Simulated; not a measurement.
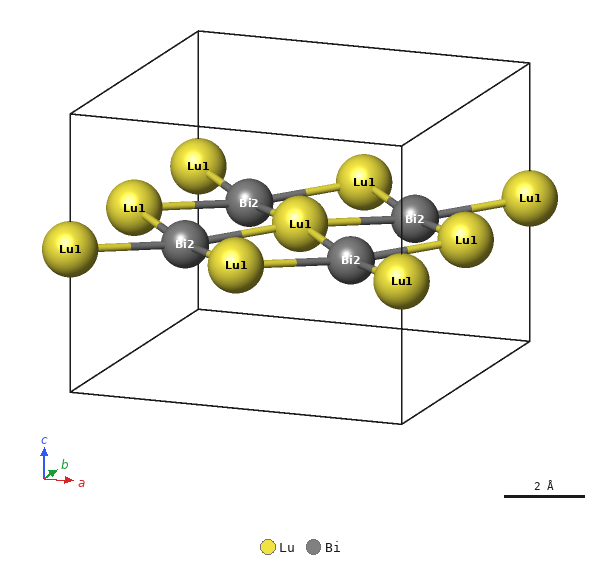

**Figure 1.** The structure (ball-and-stick view of the 2 × 2 repeat of the cell, with the vacuum cut short, seen slightly off an axis; atoms are numbered from 1 in the order of the input).

## Run report: LuBi, single-point calculation

LuBi (slab, 2 atoms in the cell), computed with DFT PBE+D3(BJ), scalar-relativistic, plane waves, PAW, no spin polarisation.

Figures and captions count atoms from 1; the log counts them from 0 in places.

### The input
```yaml
crystal:
  lattice:
    - [4.450775, 0.0, 0.0]
    - [0.0, 4.450775, 0.0]
    - [0.0, 0.0, 28.0]
  atoms:
    - { symbol: Lu, position: [0.0, 0.0, 0.5035714286] }
    - { symbol: Bi, position: [0.5, 0.5, 0.4964285714] }
  periodic: [true, true, false]
basis:
  ecutwfc: 420
kpoints:
  mp_grid: { grid: [4, 4, 1] }
hamiltonian:
  xc: pbe
  dispersion: d3bj
scf:
  occupations: { method: gaussian, width: 0.1 }
output:
  forces: true
  stress: true
  eigenvalues: true
```

Run on 2 threads of Arm Neoverse V1, 24 GiB of memory available, shared host.

Run as:
```bash
dft run input.yaml --threads 2 --pin off --max-ram 5632MiB --backend cpu --events-out ev --progress --plain --runs-dir out
```

### Log
```
Engine: dft, aarch64-unknown-linux-gnu
Pseudopotentials: kind: paw
Pseudopotential: Lu, paw, valence charge 25, recommended cutoff 420 eV (normal), Lu.paw
Pseudopotential: Bi, paw, valence charge 15, recommended cutoff 420 eV (normal), Bi.paw
Functional definition: PBE
  parameter kappa = 0.804
  parameter beta = 0.06672455060314922
  exchange = pbe_x(kappa = kappa, mu = beta*pi^2/3)
  correlation = pbe_c(beta = beta)
Crystal: 2 atoms, lattice volume = 554.663 Å³
Basis set: ecut = 420 eV, 10925 PW (Γ), exchange–correlation on 60×60×384 points (8 copies of the dense FFT grid, shifted against one another)
Bands: 24, of which v1, the nominal top of the filled ones, is band 20 counted from 1 (19 counted from 0)
Symmetry: 8 space group operations
Space group: P4mm (ITA 99), of the structure as read, at distance tolerance 8.2e-5 Å
k-points: 6 of 16
Non-local potential: Lu, projectors of the file, l = 0: 3, l = 1: 2, l = 2: 2, l = 3: 3
Non-local potential: Bi, projectors of the file, l = 0: 2, l = 1: 2, l = 2: 2, l = 3: 2
PAW form: soft (Blöchl's): semilocal exchange-correlation on the pseudo side does not see the compensation charge
PAW one-centre angular grid: Lu, 590 points (default); XC on 64 Gauss nodes
PAW one-centre angular grid: Bi, 590 points (default); XC on 64 Gauss nodes
Initial density: superposition of atomic densities (neutral atoms: chi_scale 0, normalization atom), corrected by the library's trained network
Initial wavefunctions: pseudopotential atomic-orbital guess
Functional: x = pbe(κ = 0.804, μ = 0.2195149727645171), c = pbe(β = 0.06672455060314922)
SCF iter   1: F=—  HF=-27128.901008 eV  |F-HF|=—  |Δ(HF+E_count)|=         —  Δρ=9.15e-4  dr2=8.89e-3  ethr=1.77e-3  ⟨swp⟩=11.0  Hψ=980  notcnv=0
preconditioner: auto → LDOS  [metal: Δε(μ)=0.054 eV  Ē_g=7.106 eV  σ=0.100 eV  W_gap=0.30  n_scr=50 (ndim 8)  ℏωp=7.4 eV  f_vac=0.813  D(μ)=3.15/eV (n_scr^D=8)  β→1.0]
SCF iter   2: F=—  HF=-27128.903224 eV  |F-HF|=—  |Δ(HF+E_count)|=   2.22e-3  Δρ=7.24e-4  dr2=2.17e-3  ethr=2.22e-5  ⟨swp⟩=3.2  Hψ=396  notcnv=0
SCF iter   3: F=—  HF=-27128.902770 eV  |F-HF|=—  |Δ(HF+E_count)|=   4.54e-4  Δρ=3.96e-4  dr2=8.13e-4  ethr=5.42e-6  ⟨swp⟩=4.0  Hψ=382  notcnv=0
SCF iter   4: F=—  HF=-27128.902056 eV  |F-HF|=—  |Δ(HF+E_count)|=   7.14e-4  Δρ=1.81e-4  dr2=2.41e-4  ethr=2.03e-6  ⟨swp⟩=2.8  Hψ=334  notcnv=0
SCF iter   5: F=—  HF=-27128.901949 eV  |F-HF|=—  |Δ(HF+E_count)|=   1.07e-4  Δρ=6.21e-5  dr2=1.96e-5  ethr=6.03e-7  ⟨swp⟩=3.3  Hψ=349  notcnv=0
SCF iter   6: F=—  HF=-27128.901973 eV  |F-HF|=—  |Δ(HF+E_count)|=   2.44e-5  Δρ=1.25e-5  dr2=9.92e-7  ethr=4.89e-8  ⟨swp⟩=3.2  Hψ=315  notcnv=0
SCF iter   7: F=—  HF=-27128.901974 eV  |F-HF|=—  |Δ(HF+E_count)|=   7.96e-7  Δρ=4.92e-6  dr2=1.64e-7  ethr=2.48e-9  ⟨swp⟩=3.3  Hψ=344  notcnv=0
SCF iter   8: F=-27128.901974 eV  HF=-27128.901974 eV  |F-HF|=1.34e-8  |Δ(HF+E_count)|=   1.70e-7  Δρ=1.53e-6  dr2=2.49e-8  ethr=2.50e-10  ⟨swp⟩=12.7  Hψ=1031  notcnv=0
SCF 1 converged in 8 iterations: F = -27128.901974 eV  dr2 = 2.49e-8
  greatest PAW one-centre occupation: 0.997 electrons in one spin orbital (limit 2), on the Lu atom at site 0 (counted from 0), in its partial waves of l = 0
SCF converged after 8 iterations
Free energy (F): -27128.901974 eV
Harris-Foulkes:  -27128.901974 eV  (|F-HF|=1.34e-8)
Internal energy: -27128.886785 eV  (E = F + TS)
E sigma→0 (E₀):  -27128.894379 eV
Entropy (-TS):   -0.015190 eV (-7.595 meV/atom)
Fermi energy:    -3.727138 eV
--- Per-component energies (eV) ---
  E_band       = -780.996622
  E_kinetic    = 714.796316
  E_local      = -55317.213554  (includes V_loc(G=0)·N_el)
  E_nonlocal   = 1134.759226
  E_hartree    = 26508.051223
  E_xc         = -365.254685
  E_vxc        = -397.115116  (∫ρ·V_xc dr)
  E_paw        = -18037.539644  (= ΣΔE_a)
  E_vpaw       = 67.677520  (= ΣTr[D̂ρ^β])
  E_aug_tail   = -0.000404  (compensation charges beyond the density's cutoff)
  E_ewald      = 18233.803606
  E_disp       = -0.288870  (pairwise vdW)
  E_smearing   = -0.015190  (= −TS)
  E_closure    = 0.000000  (closes the sum)
  Σ components = -27128.901974   (vs F -27128.901974, Δ=0.00e0)
--- Forces (eV/Å), atoms counted from 1 ---
  atom   1  Lu     0.00000000     0.00000000    -0.14319224
  atom   2  Bi    -0.00000000     0.00000000     0.14327788
  max |Σ_I F_I| component: 8.56e-5 eV/Å
--- 2D stress c σ (N/m, compression-positive) ---
       -2.819445       0.000000       0.000000
        0.000000      -2.819445       0.000000
        0.000000       0.000000       0.000000
  P = ½ c Tr σ = -2.8194 N/m
--- Band table (eV; the first three rows and the last of 6) ---
  k-point 0: bands = ["-61.6879", "-32.5457", "-32.1868", "-32.1868", "-25.7469", "-25.7085", "-25.7047", "-25.6859", "-25.6859", "-14.3489", "-10.4543", "-10.4313", "-10.4313", "-10.3823", "-10.3668", "-10.2984", "-10.2984", "-5.2811", "-3.7821", "-3.7821", "-3.7611", "-3.6479", "-1.9168", "-1.9168"]
  k-point 1: bands = ["-61.6878", "-32.5452", "-32.1976", "-32.1894", "-25.7370", "-25.7036", "-25.6979", "-25.6871", "-25.6858", "-14.0831", "-10.4524", "-10.4301", "-10.4296", "-10.3810", "-10.3672", "-10.2944", "-10.2916", "-6.5144", "-5.1633", "-4.7543", "-3.2694", "-2.4539", "-1.9455", "-1.9001"]
  k-point 2: bands = ["-61.6877", "-32.5448", "-32.2083", "-32.1920", "-25.7270", "-25.6993", "-25.6905", "-25.6884", "-25.6857", "-13.7674", "-10.4506", "-10.4290", "-10.4269", "-10.3797", "-10.3676", "-10.2843", "-10.2818", "-7.7985", "-5.3026", "-5.1019", "-2.7841", "-1.8373", "-1.6438", "-1.4280"]
  k-point 5: bands = ["-61.6875", "-32.5435", "-32.2012", "-32.2012", "-25.7505", "-25.7014", "-25.6890", "-25.6890", "-25.6827", "-13.7365", "-10.4489", "-10.4370", "-10.4370", "-10.3772", "-10.3714", "-10.2909", "-10.2909", "-5.9809", "-5.9809", "-3.7327", "-3.6324", "-2.9535", "-2.9535", "-1.6918"]
```

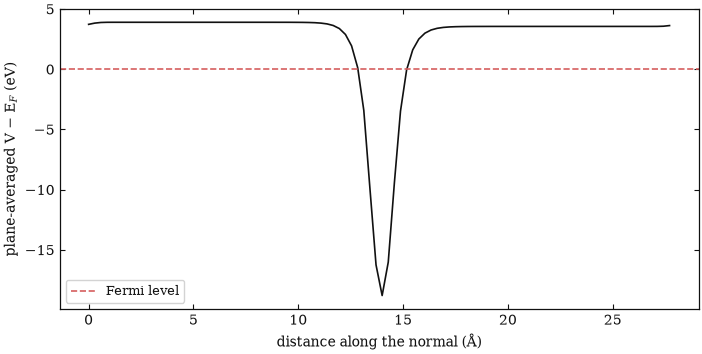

**Figure 2.** Plane average of the electrostatic potential energy of an electron across the cell, from the Fermi level. The vacuum level lies 3.56 eV above the Fermi level on the upper side and 3.90 eV on the lower.

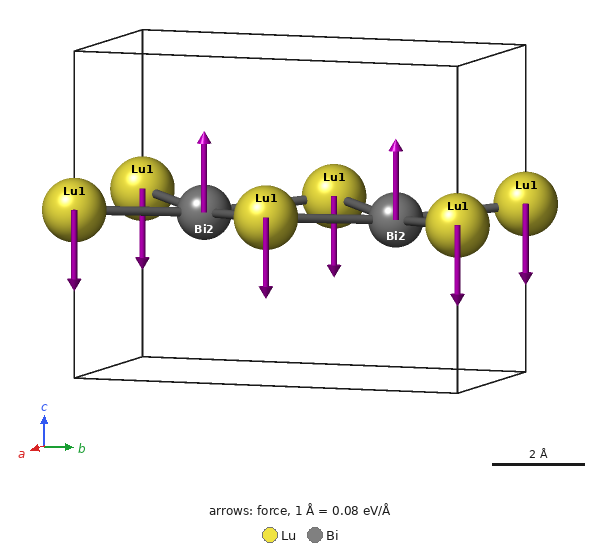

**Figure 3.** Forces on the atoms as pink arrows (ball-and-stick view of the 1 × 2 repeat of the cell, with the vacuum cut short, seen slightly off an axis; atoms are numbered from 1 in the order of the input). The largest act on Bi2 (0.14 eV/Å); Lu1 (0.14 eV/Å). The geometry is not a stationary point of this energy.

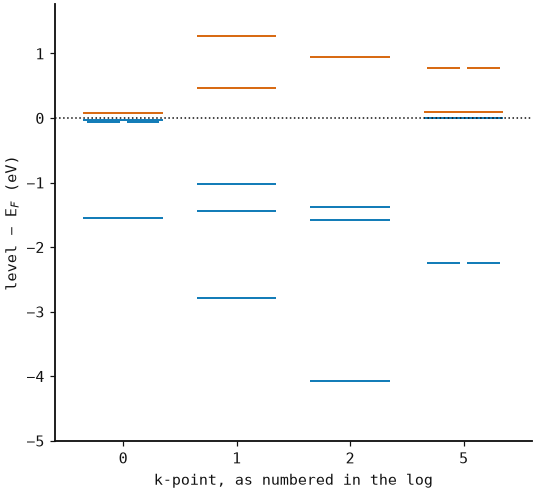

**Figure 4.** Kohn–Sham levels near the Fermi level (dotted) at the few k-points that the log prints; levels within 0.02 eV of each other stand side by side. The system is metallic on the full mesh.

### Key numbers

| quantity | value |
| --- | --- |
| outcome | converged |
| electrons treated | 40 |
| free energy | −27128.9020 eV |
| work function, top face | 3.56 eV |
| work function, bottom face | 3.90 eV |
| Fermi energy | −3.727 eV |
| gap on the k-point mesh | none (metallic) |
| work function (upper face) | 3.56 eV |
| largest force (length of the vector) | 0.143 eV/Å |
| wall time | 4.1 s (CPU time 7.6 s) |
| peak memory | 0.58 GiB |

### Remarks

Spin–orbit coupling is left out, which matters for Bi.
